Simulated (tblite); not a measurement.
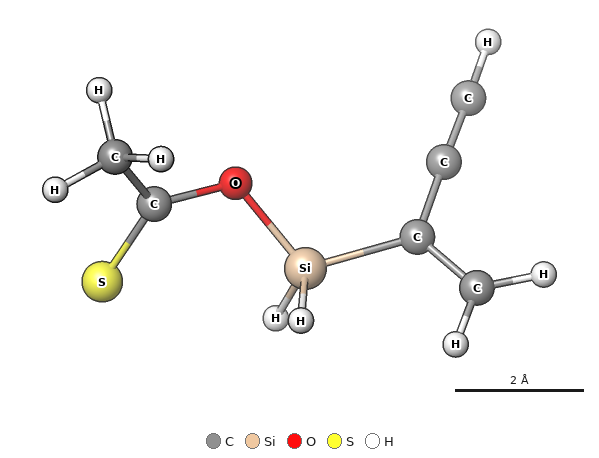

Figure 1. The structure as given in the input (ball-and-stick view, seen at a tilt). Bond lengths as drawn: C–C 1.22 to 1.49 Å, C–H 1.06 to 1.13 Å, C–O 1.40 Å, C–S 1.63 Å, C–Si 1.83 Å, H–Si 1.48 to 1.49 Å and O–Si 1.73 Å.

# Run report: C₆H₈OSSi, geometry relaxation (part 1 of 4)

- system: C₆H₈OSSi, SMILES C#CC(=C)[SiH2]OC(C)=S
- method: GFN2-xTB geometry optimisation, gas phase (tblite 0.8.0)

It belongs to a series of runs on one base structure; here: H on C replaced by ethynyl.

### The input
```
{"job": {"kind": "relax", "xc": "GFN2-xTB", "basis": "xTB"}, "charge": 0, "multiplicity": 1}
C      3.387500     0.401400     1.401900
C      2.649600     0.254900     0.441000
C      1.817000     0.076700    -0.693000
C      2.301100    -0.597300    -1.733400
Si     0.115200     0.738700    -0.815500
O     -0.749100     0.747700     0.688600
C     -2.136700     0.916200     0.586600
C     -3.084400     0.010200     1.285100
S     -2.703600     2.145100    -0.319000
H      4.008400     0.531800     2.252600
H      3.274800    -1.033000    -1.752000
H      1.652000    -0.732100    -2.586200
H     -0.613700    -0.155400    -1.751500
H      0.119400     2.128200    -1.316300
H     -3.062400     0.084300     2.376900
H     -4.148600     0.177700     0.940800
H     -2.833400    -1.033900     0.983500
```

The first line tells a small driver script what to run in tblite; the rest is the geometry in Å.

Run as:
```bash
OMP_NUM_THREADS=1 python <driver script> task.json out
```

### Log
```
step      E/eV     max force
  0    -704.30844    2.323
  1    -704.46267    4.380
  2    -704.48730    3.175
  3    -704.60124    0.764
  4    -704.62968    0.644
  5    -704.66889    0.733
  6    -704.68370    0.396
  7    -704.69558    0.242
  8    -704.70377    0.344
  9    -704.71266    0.316
 10    -704.72103    0.245
 11    -704.72971    0.291
 12    -704.73852    0.310
 13    -704.74765    0.301
 14    -704.75714    0.248
 15    -704.76592    0.251
 16    -704.77293    0.233
 17    -704.77930    0.226
 18    -704.78642    0.223
 19    -704.79511    0.271
 20    -704.80604    0.273
 21    -704.81868    0.330
 22    -704.83184    0.357
 23    -704.84386    0.286
 24    -704.85410    0.231
 25    -704.86386    0.244
 26    -704.87306    0.292
 27    -704.88022    0.291
 28    -704.88521    0.219
 29    -704.89014    0.166
 30    -704.89461    0.160
 31    -704.89915    0.165
 32    -704.90203    0.147
 33    -704.90695    0.149
 34    -704.91148    0.159
 35    -704.91555    0.133
 36    -704.91817    0.136
 37    -704.92030    0.121
 38    -704.92290    0.144
 39    -704.92635    0.155
 40    -704.93003    0.134
 41    -704.93334    0.170
 42    -704.93665    0.178
 43    -704.94035    0.204
 44    -704.94392    0.212
 45    -704.94684    0.159
 46    -704.94918    0.114
 47    -704.95109    0.121
 48    -704.95303    0.177
 49    -704.95494    0.128
 50    -704.95756    0.118
 51    -704.95888    0.112
 52    -704.96124    0.111
 53    -704.96314    0.116
 54    -704.96492    0.098
 55    -704.96606    0.080
 56    -704.96691    0.072
 57    -704.96779    0.069
 58    -704.96890    0.093
 59    -704.97018    0.096
 60    -704.97121    0.079
 61    -704.97182    0.068
 62    -704.97227    0.054
 63    -704.97279    0.075
 64    -704.97330    0.064
 65    -704.97363    0.041
 66    -704.97381    0.035
 67    -704.97398    0.037
 68    -704.97426    0.068
 69    -704.97467    0.108
 70    -704.97513    0.093
 71    -704.97551    0.060
 72    -704.97578    0.039
 73    -704.97601    0.046
 74    -704.97623    0.057
 75    -704.97642    0.041
 76    -704.97658    0.036
 77    -704.97679    0.041
 78    -704.97708    0.056
 79    -704.97742    0.053
 80    -704.97770    0.036
 81    -704.97787    0.027
 82    -704.97798    0.028
 83    -704.97808    0.028
 84    -704.97820    0.025
 85    -704.97835    0.029
 86    -704.97854    0.032
 87    -704.97875    0.039
 88    -704.97892    0.033
 89    -704.97906    0.030
 90    -704.97919    0.025
 91    -704.97932    0.030
 92    -704.97941    0.027
 93    -704.97946    0.020
 94    -704.97950    0.016
 95    -704.97954    0.017
 96    -704.97959    0.016
 97    -704.97963    0.012
 98    -704.97965    0.012
 99    -704.97967    0.014
100    -704.97970    0.016
101    -704.97976    0.022
102    -704.97983    0.023
103    -704.97994    0.029
104    -704.98007    0.042
105    -704.98026    0.047
106    -704.98051    0.045
107    -704.98078    0.036
108    -704.98102    0.045
109    -704.98120    0.073
110    -704.98136    0.037
111    -704.98153    0.035
112    -704.98168    0.044
113    -704.98183    0.052
114    -704.98200    0.048
115    -704.98217    0.045
116    -704.98240    0.060
117    -704.98267    0.078
118    -704.98308    0.075
119    -704.98345    0.051
120    -704.98372    0.052
121    -704.98390    0.036
122    -704.98408    0.040
123    -704.98431    0.030
124    -704.98448    0.035
125    -704.98463    0.034
126    -704.98479    0.027
127    -704.98496    0.031
128    -704.98518    0.034
129    -704.98539    0.044
130    -704.98561    0.039
131    -704.98571    0.031
132    -704.98578    0.023
133    -704.98583    0.021
134    -704.98591    0.016
135    -704.98599    0.021
136    -704.98611    0.031
137    -704.98623    0.031
138    -704.98638    0.024
139    -704.98656    0.033
140    -704.98677    0.043
141    -704.98693    0.064
142    -704.98732    0.066
143    -704.98795    0.064
144    -704.98847    0.108
145    -704.98731    0.188
146    -704.98889    0.161
147    -704.98902    0.087
148    -704.98939    0.034
149    -704.98963    0.090
150    -704.98987    0.042
151    -704.99034    0.070
152    -704.99064    0.090
153    -704.99090    0.052
154    -704.99111    0.045
155    -704.99137    0.102
156    -704.99178    0.060
157    -704.99240    0.076
158    -704.99299    0.094
159    -704.99356    0.070
160    -704.99391    0.122
161    -704.99407    0.036
162    -704.99418    0.050
163    -704.99428    0.039
164    -704.99438    0.050
165    -704.99446    0.036
166    -704.99458    0.044
167    -704.99466    0.026
168    -704.99473    0.017
169    -704.99476    0.011
170    -704.99478    0.010
171    -704.99479    0.011
172    -704.99481    0.011
173    -704.99483    0.010
```

### Trajectory as extended XYZ (Å, eV, eV/Å), 48 of the 174 frames kept, from step=0 to step=173
```
17
Properties=species:S:1:pos:R:3:forces:R:3 step=0 energy=-704.30844
C     3.3875    0.4014    1.4019   -1.0080  -0.1740  -1.2070
C     2.6496    0.2549    0.4410    0.9820   0.3120   1.4700
C     1.8170    0.0767   -0.6930    1.3700  -0.4540   0.8600
C     2.3011   -0.5973   -1.7334   -0.5870  -0.0200  -0.3300
Si    0.1152    0.7387   -0.8155   -2.0030   0.9160   0.6630
O    -0.7491    0.7477    0.6886   -1.8100  -0.5400  -1.3520
C    -2.1367    0.9162    0.5866    1.6650   0.6960  -0.0650
C    -3.0844    0.0102    1.2851   -0.5390  -0.9330  -0.4970
S    -2.7036    2.1451   -0.3190    0.0520  -0.2000   0.0690
H     4.0084    0.5318    2.2526   -0.2660  -0.0580  -0.3860
H     3.2748   -1.0330   -1.7520    0.3230  -0.0470  -0.0610
H     1.6520   -0.7321   -2.5862    0.3020  -0.1410  -0.0850
H    -0.6137   -0.1554   -1.7515    0.0220   0.2070   0.3120
H     0.1194    2.1282   -1.3163    0.0760  -0.2610   0.0990
H    -3.0624    0.0843    2.3769    0.2080   0.0090  -0.2550
H    -4.1486    0.1777    0.9408    1.2540   0.1530   0.3340
H    -2.8334   -1.0339    0.9835   -0.0400   0.5370   0.4310
17
Properties=species:S:1:pos:R:3:forces:R:3 step=4 energy=-704.62968
C     3.3823    0.4019    1.4015    0.1010   0.0410   0.2230
C     2.6577    0.2592    0.4568   -0.2580  -0.0450  -0.2390
C     1.8295    0.0661   -0.6688   -0.1150  -0.0950   0.0980
C     2.2920   -0.5994   -1.7318   -0.1530   0.0480   0.1450
Si    0.0694    0.7612   -0.7940    0.0510   0.0110  -0.0170
O    -0.8052    0.7089    0.6358   -0.2970  -0.5030  -0.2720
C    -2.1179    0.9332    0.5890   -0.1420   0.0690  -0.1530
C    -3.0748   -0.0022    1.2733    0.1390  -0.0300  -0.0300
S    -2.7054    2.1458   -0.3203   -0.0890   0.1350  -0.0250
H     3.9991    0.5305    2.2395    0.0200   0.0200   0.0170
H     3.2804   -1.0305   -1.7578   -0.0060   0.0870  -0.0390
H     1.6617   -0.7393   -2.5947    0.1350  -0.0630   0.0030
H    -0.6156   -0.1436   -1.7343   -0.0820   0.1260   0.1530
H     0.1224    2.1234   -1.3120    0.0330   0.0520   0.0580
H    -3.0507    0.0836    2.3599    0.2060   0.0160  -0.0330
H    -4.1024    0.1903    0.9488    0.3100   0.1780  -0.0010
H    -2.8296   -1.0277    0.9992    0.1460  -0.0460   0.1100
17
Properties=species:S:1:pos:R:3:forces:R:3 step=7 energy=-704.69558
C     3.3750    0.4040    1.4072   -0.0770   0.0000  -0.0170
C     2.6469    0.2582    0.4617   -0.0400  -0.0290   0.1390
C     1.8087    0.0525   -0.6530    0.0220   0.0000   0.0730
C     2.2798   -0.6001   -1.7169    0.0680  -0.0840  -0.1050
Si    0.0672    0.7679   -0.7935    0.0240  -0.0190  -0.1300
O    -0.8509    0.6312    0.5857    0.1360  -0.0260  -0.0610
C    -2.1365    0.9386    0.5680    0.0220  -0.1640  -0.1770
C    -3.0513   -0.0044    1.2710   -0.1020   0.0200   0.0400
S    -2.7185    2.1681   -0.3241    0.0320   0.0280   0.1020
H     4.0009    0.5338    2.2404   -0.0200   0.0210  -0.0380
H     3.2765   -1.0145   -1.7621   -0.0110   0.0950   0.1040
H     1.6788   -0.7497   -2.5973   -0.0500  -0.0100   0.0400
H    -0.6300   -0.1249   -1.7137   -0.1200  -0.0170  -0.1640
H     0.1284    2.1315   -1.3015    0.0420   0.0880   0.0900
H    -3.0164    0.0871    2.3530    0.1920   0.0820   0.1030
H    -4.0600    0.2173    0.9489   -0.2290  -0.0220   0.0040
H    -2.8056   -1.0351    1.0163    0.1110   0.0370  -0.0030
17
Properties=species:S:1:pos:R:3:forces:R:3 step=11 energy=-704.72971
C     3.3599    0.4063    1.4161    0.0070   0.0040   0.0610
C     2.6226    0.2479    0.4818   -0.1070  -0.0400  -0.1120
C     1.8002    0.0387   -0.6451   -0.1020   0.0240  -0.0050
C     2.2787   -0.6055   -1.7118    0.0370   0.0130   0.0210
Si    0.0686    0.7642   -0.8270   -0.0970  -0.0120  -0.0800
O    -0.8547    0.5875    0.5429   -0.0880   0.0020  -0.0610
C    -2.1390    0.9082    0.5286    0.0200   0.1170   0.1680
C    -3.0564   -0.0018    1.2748    0.1060  -0.0150  -0.0390
S    -2.7136    2.1818   -0.3031    0.0750  -0.0300  -0.0150
H     3.9989    0.5417    2.2364   -0.0130   0.0270   0.0320
H     3.2834   -0.9905   -1.7422    0.0740  -0.0450   0.0100
H     1.6758   -0.7582   -2.5911    0.0390  -0.0090   0.0530
H    -0.6619   -0.1144   -1.7447    0.0330   0.0840  -0.1780
H     0.1423    2.1536   -1.2731    0.0350  -0.0380   0.0640
H    -2.9570    0.1103    2.3589   -0.0100   0.0830  -0.1800
H    -4.0783    0.2187    0.9607    0.1360  -0.1460   0.2120
H    -2.7763   -1.0271    1.0279   -0.1470  -0.0190   0.0490
17
Properties=species:S:1:pos:R:3:forces:R:3 step=15 energy=-704.76592
C     3.3264    0.4075    1.4263   -0.0760  -0.0160  -0.0670
C     2.5762    0.2306    0.5022   -0.0090   0.0950   0.0220
C     1.7666    0.0218   -0.6390    0.0550  -0.0240   0.0050
C     2.2884   -0.6089   -1.6946    0.0020  -0.0130   0.0230
Si    0.0450    0.7568   -0.8878    0.0670  -0.0200   0.0710
O    -0.8752    0.5248    0.4692    0.0530   0.0050   0.0560
C    -2.1386    0.8986    0.5108   -0.0050  -0.0030  -0.1270
C    -3.0347   -0.0025    1.2753   -0.0020  -0.0400   0.1160
S    -2.6900    2.2016   -0.2824   -0.0300   0.1110  -0.0610
H     3.9850    0.5587    2.2335   -0.1350  -0.0160  -0.0680
H     3.3063   -0.9698   -1.7116   -0.0880  -0.0340   0.0190
H     1.6868   -0.7737   -2.5722    0.1380  -0.0260  -0.0430
H    -0.6943   -0.0738   -1.8427    0.1040   0.1360  -0.1760
H     0.1707    2.1732   -1.2189    0.0010  -0.0430  -0.0350
H    -2.8785    0.1638    2.3354   -0.0280  -0.0280   0.2480
H    -4.0738    0.1858    1.0310   -0.0450   0.0550   0.0020
H    -2.7734   -1.0331    1.0555   -0.0010  -0.1380   0.0150
17
Properties=species:S:1:pos:R:3:forces:R:3 step=18 energy=-704.78642
C     3.3021    0.4063    1.4247   -0.0550   0.0080  -0.0330
C     2.5481    0.2360    0.5048    0.0020   0.0490   0.0310
C     1.7544    0.0132   -0.6384   -0.0510   0.0020  -0.0740
C     2.2948   -0.6124   -1.6844    0.0010  -0.0630  -0.0470
Si    0.0411    0.7495   -0.9075    0.0040   0.0230   0.0120
O    -0.8799    0.5042    0.4461   -0.0560   0.0600  -0.0900
C    -2.1393    0.8983    0.4961   -0.1190  -0.1780   0.0470
C    -3.0225   -0.0091    1.2917   -0.0290   0.0790   0.0530
S    -2.6798    2.2209   -0.2827    0.0280  -0.1910   0.1050
H     3.9581    0.5650    2.2262   -0.0250   0.0110   0.0830
H     3.3085   -0.9711   -1.6943    0.0890  -0.0650   0.0700
H     1.7147   -0.7845   -2.5699    0.0050  -0.0320  -0.1500
H    -0.6865   -0.0293   -1.9210    0.1300   0.1560  -0.0220
H     0.1843    2.1720   -1.1998    0.0010  -0.0070  -0.0480
H    -2.8528    0.1837    2.3530    0.0060  -0.1320  -0.0170
H    -4.0708    0.1724    1.0723    0.0160   0.0930  -0.0260
H    -2.7813   -1.0536    1.0732    0.0540   0.1900   0.1040
17
Properties=species:S:1:pos:R:3:forces:R:3 step=22 energy=-704.83184
C     3.2273    0.4107    1.4264    0.0260   0.0580   0.0890
C     2.4636    0.2541    0.5128   -0.0010  -0.1840  -0.2040
C     1.7147   -0.0173   -0.6565    0.1080   0.0380  -0.1070
C     2.3104   -0.6454   -1.6735    0.0560  -0.0160  -0.0510
Si    0.0299    0.7504   -0.9681    0.0100   0.1400  -0.1420
O    -0.9221    0.4249    0.3387   -0.0190  -0.2040  -0.0830
C    -2.1654    0.8480    0.4641    0.2480   0.1540   0.2050
C    -3.0039   -0.0057    1.3490   -0.0370  -0.0180  -0.0120
S    -2.6623    2.2188   -0.2500   -0.2060  -0.1040  -0.0160
H     3.8781    0.5868    2.2314   -0.0960   0.0160   0.0380
H     3.3346   -0.9831   -1.6229   -0.0460  -0.0460   0.0500
H     1.7926   -0.8261   -2.6027    0.0340  -0.0090   0.1130
H    -0.6382    0.1358   -2.1206    0.0380   0.0200   0.0840
H     0.2234    2.1805   -1.1591   -0.0020   0.1190   0.0030
H    -2.7644    0.1993    2.3947   -0.0530   0.0320  -0.0570
H    -4.0573    0.1806    1.1693   -0.0400   0.0520   0.0720
H    -2.7680   -1.0509    1.1572   -0.0210  -0.0470   0.0190
17
Properties=species:S:1:pos:R:3:forces:R:3 step=26 energy=-704.87306
C     3.1467    0.4251    1.4266   -0.1290  -0.0060  -0.1000
C     2.4090    0.2341    0.4952    0.1550  -0.0070   0.0900
C     1.6941   -0.0299   -0.6972    0.0160   0.0860  -0.0060
C     2.3356   -0.6770   -1.6710    0.0180   0.0240  -0.0090
Si    0.0256    0.7795   -1.0404    0.1130  -0.0130   0.0330
O    -0.9682    0.3143    0.2042    0.1340   0.1040  -0.0550
C    -2.1517    0.8214    0.4732   -0.1600  -0.1500  -0.1930
C    -2.9812   -0.0028    1.4003    0.1090  -0.0080   0.0520
S    -2.6886    2.1895   -0.2202   -0.0020   0.0090   0.0400
H     3.7784    0.6095    2.2459   -0.1170   0.0010   0.0100
H     3.3524   -1.0115   -1.5489    0.0200  -0.1090   0.0030
H     1.8701   -0.8695   -2.6187   -0.0410  -0.0380  -0.0690
H    -0.5827    0.2943   -2.2748   -0.0490  -0.0770   0.0160
H     0.2546    2.2145   -1.1195   -0.0550   0.1300   0.1020
H    -2.6974    0.2199    2.4257   -0.0210   0.0900   0.1550
H    -4.0405    0.2067    1.2715    0.0940   0.0060  -0.0060
H    -2.7631   -1.0566    1.2383   -0.0860  -0.0420  -0.0620
17
Properties=species:S:1:pos:R:3:forces:R:3 step=29 energy=-704.89014
C     3.1219    0.4322    1.4238    0.0440   0.0190   0.1220
C     2.4172    0.2214    0.4766   -0.0720   0.0840  -0.0450
C     1.7077   -0.0158   -0.7183    0.0270  -0.0690  -0.0640
C     2.3461   -0.6828   -1.6796    0.0140  -0.0650  -0.0740
Si    0.0453    0.7954   -1.0516   -0.0890   0.1320  -0.0460
O    -0.9592    0.3118    0.1771   -0.0930   0.0690   0.0700
C    -2.1500    0.8020    0.4644   -0.0140  -0.0410  -0.0270
C    -2.9702   -0.0051    1.4217    0.0440  -0.0030  -0.0240
S    -2.7097    2.1709   -0.2117    0.0300  -0.0230   0.0010
H     3.7317    0.6129    2.2544    0.0070   0.0210   0.1450
H     3.3517   -1.0432   -1.5319   -0.0040  -0.0820  -0.0480
H     1.8856   -0.8827   -2.6292   -0.0060  -0.0100  -0.0630
H    -0.5623    0.3197   -2.2926   -0.0140  -0.0600   0.0280
H     0.2483    2.2401   -1.1061   -0.0430   0.0330   0.1010
H    -2.7039    0.2276    2.4571    0.0640  -0.0080  -0.1490
H    -4.0290    0.2211    1.2888    0.1510  -0.0280  -0.0060
H    -2.7781   -1.0641    1.2471   -0.0470   0.0330   0.0790
```

Run time: the GFN2-xTB geometry optimisation behind this (17 atoms in its input) needed 2.6 s of wall time on one thread of Arm Neoverse N1, with a peak memory of 0.18 GiB. The host was shared with other jobs, which can slow a run.
